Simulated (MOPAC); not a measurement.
Run report: SiN2H4BrCl (charge +1), geometry relaxation (part 1 of 2)

- system: SiN2H4BrCl, charge +1, multiplicity 2
- method: PM6-D3H4, unrestricted, dispersion D3H4 (MOPAC 23.2.5)

The geometry was optimised with PM6-D3H4.

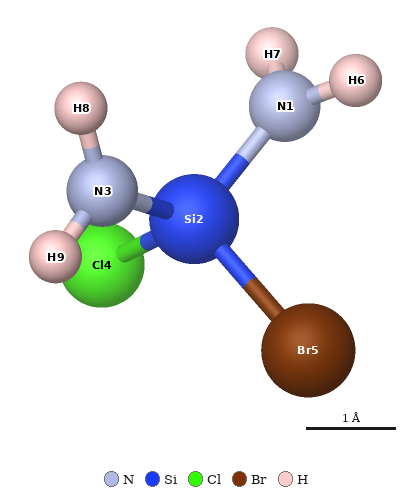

*The structure as given in the input (ball-and-stick view, seen at a tilt; atoms are numbered from 1 in the order of the input).*

## Input file (input.mop)
```
PM6-D3H4 DISP CHARGE=1 CYCLES=300 GNORM=0.05 AUX(PRECISION=9) THREADS=1
BrClH4N2Si optimise

N     -0.343572 +1     1.301502 +1    -0.573893 +1
Si     0.270955 +1    -0.262914 +1    -0.397644 +1
N     -0.005461 +1    -0.976118 +1     1.109028 +1
Cl    -0.511580 +1    -1.388477 +1    -1.872698 +1
Br     2.368149 +1    -0.023743 +1    -0.437510 +1
H      0.068676 +1     2.119386 +1    -0.115305 +1
H     -1.188583 +1     1.524995 +1    -1.107033 +1
H     -0.714059 +1    -0.667267 +1     1.775712 +1
H      0.470301 +1    -1.837323 +1     1.400285 +1
```

Hardware: 1 thread of Arm Neoverse N1, 16 GiB of memory available, shared host.

Launch command:
```bash
mopac input.mop
```

## Output
```
MOPAC v23.2.5
PM6-D3H4 CALCULATION RESULTS

 *  PM6-D3H4   - CORRECT DISPERSION AND HYDROGEN BOND TERMS USING THE D3H4 METHOD
 *
 *
 *
 *                 CHARGE ON SYSTEM = +1
 *
 *
 *
 *  THREADS=1  - MULTI-THREADING NOT USED
 *  CYCLES=    - DO A MAXIMUM OF 300 STEPS
 *  GNORM      - EXIT WHEN GRADIENT NORM DROPS BELOW 0.050
 *  AUX        - OUTPUT AUXILIARY INFORMATION
 *  DISP       - PRINT DISPERSION AND HYDROGEN BOND ENERGIES
PM6-D3H4 DISP CHARGE=1 CYCLES=300 GNORM=0.05 AUX(PRECISION=9) THREADS=1
 BrClH4N2Si optimise

   ATOM   CHEMICAL          X               Y               Z
  NUMBER   SYMBOL      (ANGSTROMS)     (ANGSTROMS)     (ANGSTROMS)

     1       N         -0.34357200  *   1.30150200  *  -0.57389300  *
     2      Si          0.27095500  *  -0.26291400  *  -0.39764400  *
     3       N         -0.00546100  *  -0.97611800  *   1.10902800  *
     4      Cl         -0.51158000  *  -1.38847700  *  -1.87269800  *
     5      Br          2.36814900  *  -0.02374300  *  -0.43751000  *
     6       H          0.06867600  *   2.11938600  *  -0.11530500  *
     7       H         -1.18858300  *   1.52499500  *  -1.10703300  *
     8       H         -0.71405900  *  -0.66726700  *   1.77571200  *
     9       H          0.47030100  *  -1.83732300  *   1.40028500  *

          CARTESIAN COORDINATES

    NO.       ATOM           X           Y           Z

     1         N         -0.3436      1.3015     -0.5739
     2        Si          0.2710     -0.2629     -0.3976
     3         N         -0.0055     -0.9761      1.1090
     4        Cl         -0.5116     -1.3885     -1.8727
     5        Br          2.3681     -0.0237     -0.4375
     6         H          0.0687      2.1194     -0.1153
     7         H         -1.1886      1.5250     -1.1070
     8         H         -0.7141     -0.6673      1.7757
     9         H          0.4703     -1.8373      1.4003

           Empirical Formula: H4 N2 Si Cl Br  =     9 atoms

      MOLECULAR POINT GROUP   :   C1

          UHF CALCULATION, NO. OF ALPHA ELECTRONS =   16
                           NO. OF BETA  ELECTRONS =   15

          Geometry optimization using EF

          DIAGONAL MATRIX USED AS START HESSIAN
```

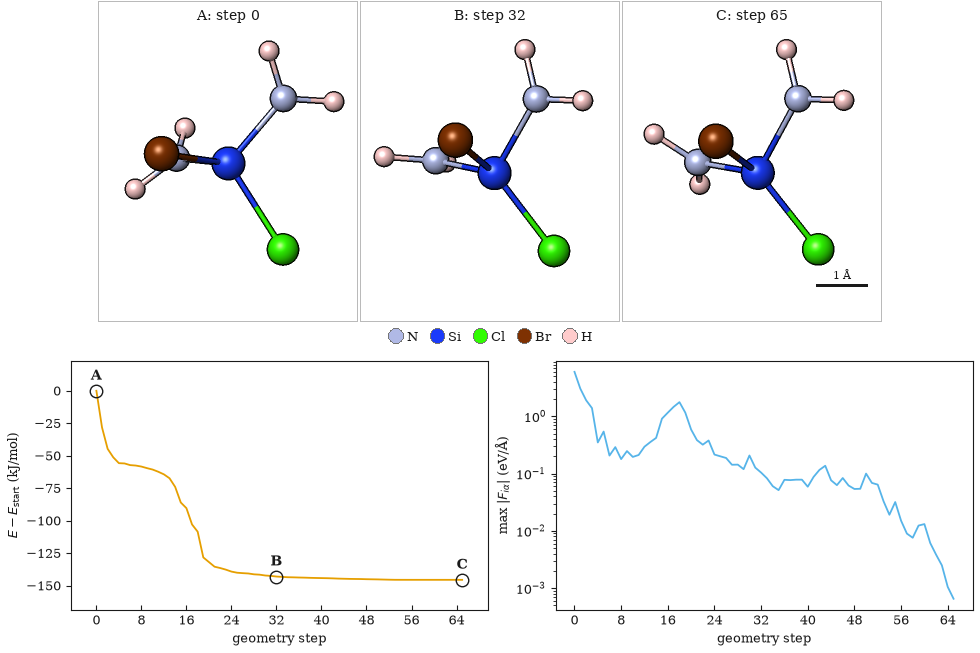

*Frames of the relaxation (ball-and-stick view, seen at a tilt) above the curves, on which the letters mark them (steps are counted from 0).*

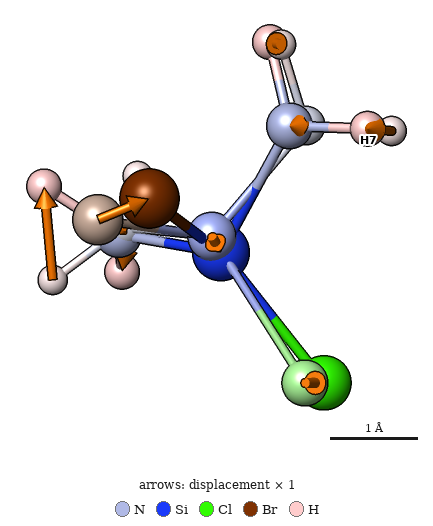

*Start (faint) and end (solid) with the displacements as orange arrows, at true length (ball-and-stick view, seen at a tilt). The two geometries are laid on each other by the best rigid fit.*

The atom that moves furthest after the best rigid fit is H8 (1.14 Å). Largest moves by element: H 1.14 Å, Br 0.65 Å, Cl 0.54 Å, Si 0.34 Å, N 0.31 Å. Distances before and after: N1–Si2 1.690 → 1.800 Å, Si2–Cl4 2.014 → 1.947 Å, Si2–Br5 2.111 → 2.175 Å, Si2–N3 1.690 → 1.667 Å. Among the angles that change: N1–Si2–Br5 104.7° → 66.6°, Cl4–Si2–Br5 115.8° → 125.8°, N1–Si2–Cl4 107.4° → 114.6°. Over 65 geometry steps the energy falls by 145.6 kJ/mol. The largest force component goes from 6 to 0.00065 eV/Å. (Atoms are counted from 1 in the order of the input.)

```
 CYCLE:     1 TIME:   0.055 TIME LEFT:  2.00D  GRAD.:   179.816 HEAT:  113.4801
 CYCLE:     2 TIME:   0.008 TIME LEFT:  2.00D  GRAD.:   138.373 HEAT:  106.7377
 CYCLE:     3 TIME:   0.023 TIME LEFT:  2.00D  GRAD.:    85.075 HEAT:  102.7912
 CYCLE:     4 TIME:   0.016 TIME LEFT:  2.00D  GRAD.:    51.748 HEAT:  101.2297
 CYCLE:     5 TIME:   0.016 TIME LEFT:  2.00D  GRAD.:    22.393 HEAT:  100.1546
 CYCLE:     6 TIME:   0.008 TIME LEFT:  2.00D  GRAD.:    26.230 HEAT:  100.1058
 CYCLE:     7 TIME:   0.016 TIME LEFT:  2.00D  GRAD.:    12.092 HEAT:  99.79836
 CYCLE:     8 TIME:   0.008 TIME LEFT:  2.00D  GRAD.:    15.536 HEAT:  99.71768
 CYCLE:     9 TIME:   0.008 TIME LEFT:  2.00D  GRAD.:    10.147 HEAT:  99.53128
 CYCLE:    10 TIME:   0.016 TIME LEFT:  2.00D  GRAD.:    14.105 HEAT:  99.23911
 CYCLE:    11 TIME:   0.016 TIME LEFT:  2.00D  GRAD.:    13.324 HEAT:  98.97840
 CYCLE:    12 TIME:   0.008 TIME LEFT:  2.00D  GRAD.:    11.486 HEAT:  98.57480
 CYCLE:    13 TIME:   0.016 TIME LEFT:  2.00D  GRAD.:    14.399 HEAT:  98.09573
 CYCLE:    14 TIME:   0.008 TIME LEFT:  2.00D  GRAD.:    18.800 HEAT:  97.37590
 CYCLE:    15 TIME:   0.016 TIME LEFT:  2.00D  GRAD.:    27.974 HEAT:  95.78916
 CYCLE:    16 TIME:   0.016 TIME LEFT:  2.00D  GRAD.:    46.901 HEAT:  92.91703
 CYCLE:    17 TIME:   0.023 TIME LEFT:  2.00D  GRAD.:    58.378 HEAT:  91.87761
 CYCLE:    18 TIME:   0.016 TIME LEFT:  2.00D  GRAD.:    54.531 HEAT:  88.87494
 CYCLE:    19 TIME:   0.023 TIME LEFT:  2.00D  GRAD.:    85.736 HEAT:  87.54337
 CYCLE:    20 TIME:   0.008 TIME LEFT:  2.00D  GRAD.:    45.436 HEAT:  82.81243
 CYCLE:    21 TIME:   0.023 TIME LEFT:  2.00D  GRAD.:    30.200 HEAT:  81.95795
 CYCLE:    22 TIME:   0.008 TIME LEFT:  2.00D  GRAD.:    15.215 HEAT:  81.10419
 CYCLE:    23 TIME:   0.016 TIME LEFT:  2.00D  GRAD.:    14.582 HEAT:  80.86131
 CYCLE:    24 TIME:   0.008 TIME LEFT:  2.00D  GRAD.:    16.336 HEAT:  80.56680
 CYCLE:    25 TIME:   0.008 TIME LEFT:  2.00D  GRAD.:    12.009 HEAT:  80.20648
 CYCLE:    26 TIME:   0.016 TIME LEFT:  2.00D  GRAD.:     9.957 HEAT:  79.99923
 CYCLE:    27 TIME:   0.008 TIME LEFT:  2.00D  GRAD.:     8.592 HEAT:  79.91991
 CYCLE:    28 TIME:   0.008 TIME LEFT:  2.00D  GRAD.:     7.442 HEAT:  79.85879
 CYCLE:    29 TIME:   0.016 TIME LEFT:  2.00D  GRAD.:     8.829 HEAT:  79.70236
 CYCLE:    30 TIME:   0.008 TIME LEFT:  2.00D  GRAD.:     7.135 HEAT:  79.63998
 CYCLE:    31 TIME:   0.008 TIME LEFT:  2.00D  GRAD.:    10.030 HEAT:  79.48772
 CYCLE:    32 TIME:   0.008 TIME LEFT:  2.00D  GRAD.:     6.845 HEAT:  79.41273
 CYCLE:    33 TIME:   0.016 TIME LEFT:  2.00D  GRAD.:     5.290 HEAT:  79.29636
 CYCLE:    34 TIME:   0.008 TIME LEFT:  2.00D  GRAD.:     4.678 HEAT:  79.22995
 CYCLE:    35 TIME:   0.016 TIME LEFT:  2.00D  GRAD.:     3.733 HEAT:  79.16864
 CYCLE:    36 TIME:   0.008 TIME LEFT:  2.00D  GRAD.:     3.129 HEAT:  79.14798
 CYCLE:    37 TIME:   0.008 TIME LEFT:  2.00D  GRAD.:     3.293 HEAT:  79.11536
 CYCLE:    38 TIME:   0.008 TIME LEFT:  2.00D  GRAD.:     3.394 HEAT:  79.09219
 CYCLE:    39 TIME:   0.016 TIME LEFT:  2.00D  GRAD.:     3.712 HEAT:  79.05644
 CYCLE:    40 TIME:   0.008 TIME LEFT:  2.00D  GRAD.:     3.599 HEAT:  79.03108
 CYCLE:    41 TIME:   0.008 TIME LEFT:  2.00D  GRAD.:     3.271 HEAT:  79.00995
 CYCLE:    42 TIME:   0.016 TIME LEFT:  2.00D  GRAD.:     4.065 HEAT:  78.98967
 CYCLE:    43 TIME:   0.008 TIME LEFT:  2.00D  GRAD.:     4.230 HEAT:  78.95830
 CYCLE:    44 TIME:   0.016 TIME LEFT:  2.00D  GRAD.:     7.352 HEAT:  78.91450
 CYCLE:    45 TIME:   0.008 TIME LEFT:  2.00D  GRAD.:     4.042 HEAT:  78.88886
 CYCLE:    46 TIME:   0.008 TIME LEFT:  2.00D  GRAD.:     2.598 HEAT:  78.86272
 CYCLE:    47 TIME:   0.008 TIME LEFT:  2.00D  GRAD.:     3.699 HEAT:  78.84680
 CYCLE:    48 TIME:   0.008 TIME LEFT:  2.00D  GRAD.:     2.789 HEAT:  78.83434
 CYCLE:    49 TIME:   0.016 TIME LEFT:  2.00D  GRAD.:     3.045 HEAT:  78.80437
 CYCLE:    50 TIME:   0.008 TIME LEFT:  2.00D  GRAD.:     2.825 HEAT:  78.78626
 CYCLE:    51 TIME:   0.016 TIME LEFT:  2.00D  GRAD.:     4.367 HEAT:  78.76830
 CYCLE:    52 TIME:   0.008 TIME LEFT:  2.00D  GRAD.:     3.595 HEAT:  78.74142
 CYCLE:    53 TIME:   0.008 TIME LEFT:  2.00D  GRAD.:     3.082 HEAT:  78.71665
 CYCLE:    54 TIME:   0.008 TIME LEFT:  2.00D  GRAD.:     2.041 HEAT:  78.69611
 CYCLE:    55 TIME:   0.016 TIME LEFT:  2.00D  GRAD.:     0.821 HEAT:  78.69240
 CYCLE:    56 TIME:   0.008 TIME LEFT:  2.00D  GRAD.:     1.110 HEAT:  78.69152
 CYCLE:    57 TIME:   0.008 TIME LEFT:  2.00D  GRAD.:     0.517 HEAT:  78.69090
 CYCLE:    58 TIME:   0.016 TIME LEFT:  2.00D  GRAD.:     0.360 HEAT:  78.69069
 CYCLE:    59 TIME:   0.008 TIME LEFT:  2.00D  GRAD.:     0.333 HEAT:  78.69049
 CYCLE:    60 TIME:   0.008 TIME LEFT:  2.00D  GRAD.:     0.384 HEAT:  78.69013
 CYCLE:    61 TIME:   0.016 TIME LEFT:  2.00D  GRAD.:     0.371 HEAT:  78.68981
 CYCLE:    62 TIME:   0.008 TIME LEFT:  2.00D  GRAD.:     0.216 HEAT:  78.68952
 CYCLE:    63 TIME:   0.008 TIME LEFT:  2.00D  GRAD.:     0.143 HEAT:  78.68946
 CYCLE:    64 TIME:   0.008 TIME LEFT:  2.00D  GRAD.:     0.117 HEAT:  78.68944
 CYCLE:    65 TIME:   0.016 TIME LEFT:  2.00D  GRAD.:     0.053 HEAT:  78.68943
 CYCLE:    66 TIME:   0.008 TIME LEFT:  2.00D  GRAD.:     0.033 HEAT:  78.68943

     GRADIENT =  0.03328 IS LESS THAN CUTOFF =  0.05000

 -------------------------------------------------------------------------------
 PM6-D3H4 DISP CHARGE=1 CYCLES=300 GNORM=0.05 AUX(PRECISION=9) THREADS=1
 BrClH4N2Si optimise

     GEOMETRY OPTIMISED USING EIGENVECTOR FOLLOWING (EF).
     SCF FIELD WAS ACHIEVED

                              PM6-D3H4 CALCULATION

          FINAL HEAT OF FORMATION =         78.68943 KCAL/MOL =     329.23656 KJ/MOL

          TOTAL ENERGY            =     -22274.33925 KCAL/MOL = ELECTRONIC ENERGY + CORE-CORE REPULSION
          ENERGY OF ATOMS         =      22348.98931 KCAL/MOL
                              SUM =         74.65006 KCAL/MOL
          DISPERSION ENERGY       =         -0.77550 KCAL/MOL
          H - H CORRECTION ENERGY =          4.81486 KCAL/MOL
                              SUM =         78.68943 KCAL/MOL = FINAL HEAT OF FORMATION

          TOTAL ENERGY            =       -965.90677 EV
          ELECTRONIC ENERGY       =      -3022.10040 EV
          CORE-CORE REPULSION     =       2056.19363 EV
          COSMO AREA              =        136.63 SQUARE ANGSTROMS
          COSMO VOLUME            =        130.23 CUBIC ANGSTROMS

          GRADIENT NORM           =          0.03328          =       0.01109 PER ATOM
          IONIZATION POTENTIAL    =         14.486697 EV
          ALPHA SOMO LUMO (EV)    =        -14.487 -5.513
          BETA  SOMO LUMO (EV)    =        -15.209 -6.244
          NO. OF ALPHA ELECTRONS  =         16
          NO. OF BETA  ELECTRONS  =         15
          MOLECULAR WEIGHT        =        175.4875         POINT GROUP:  C1

          MOLECULAR DIMENSIONS (Angstroms)

            Atom       Atom       Distance
            H     8    H     7     4.65730
           Cl     4    H     6     3.76625
           Cl     4   Br     5     2.42273

          SCF CALCULATIONS        =         71

          WALL-CLOCK TIME         =      0.820 SECONDS
          COMPUTATION TIME        =      0.735 SECONDS

   ATOM   CHEMICAL          X               Y               Z
  NUMBER   SYMBOL      (ANGSTROMS)     (ANGSTROMS)     (ANGSTROMS)

     1       N          0.26255974  *   1.27462071  *  -0.59935059  *
     2      Si          0.17470654  *  -0.51214208  *  -0.39599113  *
     3       N         -0.08253440  *  -1.12209576  *   1.13382255  *
     4      Cl         -0.74183886  *  -1.44865005  *  -1.83645614  *
     5      Br          2.20980275  *   0.25158918  *  -0.46696521  *
     6       H          0.15040322  *   1.95240806  *   0.18051144  *
     7       H          0.15949997  *   1.74634101  *  -1.52232227  *
     8       H         -0.87168036  *  -1.75280608  *   1.37303468  *
     9       H          0.50944872  *  -0.94076717  *   1.96349969  *

                             CARTESIAN COORDINATES

   1    N        0.262559738     1.274620708    -0.599350594
   2   Si        0.174706543    -0.512142079    -0.395991126
   3    N       -0.082534402    -1.122095761     1.133822547
   4   Cl       -0.741838855    -1.448650049    -1.836456144
   5   Br        2.209802754     0.251589182    -0.466965206
   6    H        0.150403215     1.952408059     0.180511437
   7    H        0.159499970     1.746341010    -1.522322274
   8    H       -0.871680359    -1.752806080     1.373034677
   9    H        0.509448721    -0.940767166     1.963499693

           Empirical Formula: H4 N2 Si Cl Br  =     9 atoms

      MOLECULAR POINT GROUP   :   C1

          ALPHA EIGENVALUES
 -36.64749 -35.18221 -32.09534 -30.29251 -23.54494 -22.75803 -21.55191 -20.33136
 -18.69020 -18.26291 -16.99804 -16.61011 -16.27581 -15.74342 -15.31614 -14.48670
  -5.51284  -4.16078  -3.97351  -3.79063  -3.46047  -2.99392  -2.72458  -2.37789
  -1.48907   0.11944   0.96457   1.40367   2.12806  81.40576  81.51561  81.53828
  81.88826  81.88972 106.36917 106.41233 106.46685 106.97211 106.97570

           BETA EIGENVALUES
 -35.48721 -35.09988 -30.24044 -30.10677 -23.16802 -22.37508 -21.48603 -19.53601
 -18.34090 -17.07280 -16.58790 -16.39138 -16.08277 -15.51988 -15.20939  -6.24444
  -5.12753  -4.16469  -3.88102  -3.69903  -3.26090  -2.96027  -2.63918  -2.20156
  -1.44996   0.46149   1.30581   1.41998   2.13485  81.42097  81.52775  81.55350
  81.89434  81.89583 107.15896 107.16638 107.73540 107.81210 108.18271

              NET ATOMIC CHARGES AND DIPOLE CONTRIBUTIONS

  ATOM NO.   TYPE          CHARGE      No. of ELECS.   s-Pop       p-Pop       d-Pop
    1          N          -0.420937        5.4209     1.52710     3.89383
    2         Si           0.703832        3.2962     0.90318     1.28179     1.11121
    3          N          -0.555936        5.5559     1.47700     4.07893
    4         Cl           0.037877        6.9621     1.99203     4.96735     0.00274
    5         Br           0.090485        6.9095     1.94858     4.95207     0.00887
    6          H           0.281747        0.7183     0.71825
    7          H           0.284982        0.7150     0.71502
    8          H           0.288931        0.7111     0.71107
    9          H           0.289019        0.7110     0.71098
 DIPOLE           X         Y         Z       TOTAL
 POINT-CHG.    -3.290     0.991     1.948     3.950
 HYBRID         0.370     0.568     0.306     0.744
 SUM           -2.920     1.559     2.254     4.004

          ATOMIC ORBITAL ELECTRON POPULATIONS

     Atom    s        px        py        pz      x^2-y^2     xz        z^2       yz        xy
    1  N   1.52710   1.36560   1.30651   1.22172
    2 Si   0.90318   0.41067   0.44842   0.42270   0.26916   0.20576   0.25753   0.25576   0.12299
    3  N   1.47700   1.33652   1.48234   1.26008
    4 Cl   1.99203   1.70122   1.70989   1.55624   0.00032   0.00062   0.00071   0.00067   0.00042
    5 Br   1.94858   1.38187   1.66619   1.90401   0.00234   0.00150   0.00128   0.00045   0.00330
    6  H   0.71825
    7  H   0.71502
    8  H   0.71107
    9  H   0.71098

                    (SZ)    =    0.500000
                    (S**2)  =    0.757594

          ATOMIC ORBITAL SPIN POPULATIONS

    Atom   Total    s     px     py     pz   x^2-y^2  xz     z^2    yz     xy
         Atomic
    1  N  0.6209  0.081  0.463  0.045  0.032
    2 Si -0.0534 -0.001 -0.012 -0.008 -0.003 -0.009 -0.003 -0.001 -0.002 -0.015
    3  N  0.0104  0.001  0.002  0.007  0.000
    4 Cl  0.0121 -0.000 -0.001  0.009  0.004  0.000 -0.000 -0.000 -0.000 -0.000
    5 Br  0.4476  0.004  0.259  0.180  0.006 -0.000  0.000 -0.000 -0.000  0.000
    6  H -0.0184 -0.018
    7  H -0.0186 -0.019
    8  H -0.0003 -0.000
    9  H -0.0004 -0.000

 *                    *
 * JOB ENDED NORMALLY *
 *                    *

 TOTAL JOB TIME:             0.83 SECONDS

 == MOPAC DONE ==
```

## Trajectory as extended XYZ (Å, eV, eV/Å), 24 of the 66 frames kept, from step=0 to step=65
```
9
Properties=species:S:1:pos:R:3:forces:R:3 step=0 energy=4.92096
N    -0.3436    1.3015   -0.5739   -1.2802   3.6022   0.0466
Si    0.2710   -0.2629   -0.3976    2.4484  -5.9751   0.3500
N    -0.0055   -0.9761    1.1090   -0.2013   0.9905  -0.7511
Cl   -0.5116   -1.3885   -1.8727    0.1332   0.5987   0.4086
Br    2.3681   -0.0237   -0.4375   -0.9518   0.3631  -0.1927
H     0.0687    2.1194   -0.1153    0.2175   0.5566   0.1764
H    -1.1886    1.5250   -1.1070   -0.3380   0.2612  -0.5350
H    -0.7141   -0.6673    1.7757   -0.2298  -0.1846   0.3121
H     0.4703   -1.8373    1.4003    0.2019  -0.2126   0.1850
```
